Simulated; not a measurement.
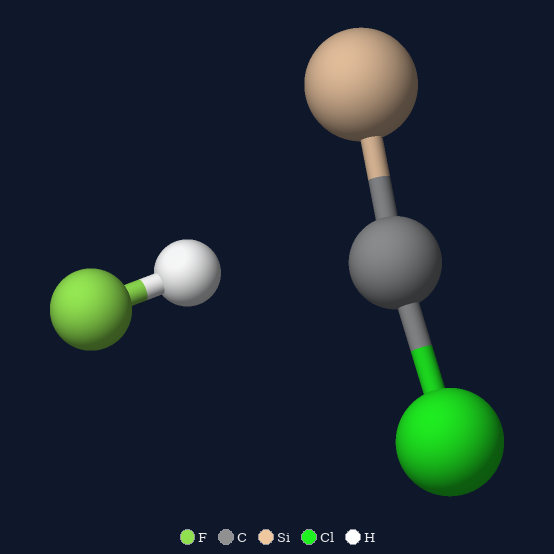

The species has charge −1 and is a spin singlet. The geometry was computed by an optimisation with PBE0-D4/def2-TZVPD. No frequency run is at hand to confirm it as a minimum. Method: RKS PBE0-D4/def2-TZVPPD.

**What is the HOMO energy (Kohn–Sham orbital)?**

−1.11 eV.

The PBE0-D4/def2-TZVPPD run behind this (5 atoms in its input) took 3 s of wall time on 2 threads of Arm Neoverse V2. The host was shared, and the program was a development build.
